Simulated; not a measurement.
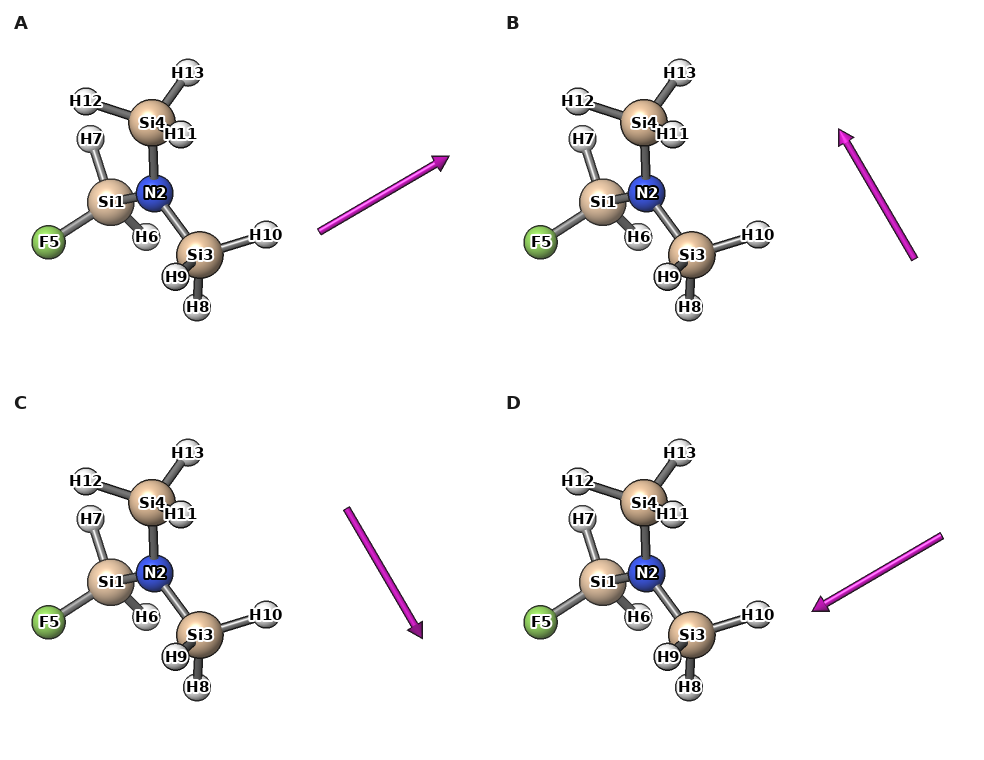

The same molecule four times, each with an arrow. Computed geometry: PBE0-D4/def2-TZVP optimisation. Properties computed with RKS PBE0-D4/def2-TZVP.

> Which arrow points along the dipole moment, from the negative to the positive end?

A. The dipole moment is 1.32 D; it points from the side of F5 to the side of H13 (the outermost atoms at the two ends).

The PBE0-D4/def2-TZVP vibrational analysis behind this (13 atoms in its input) took 92 s of wall time on one NVIDIA H100 GPU, with 4 threads of AMD EPYC 7R13. The host and GPU were shared, and the program was a development build.
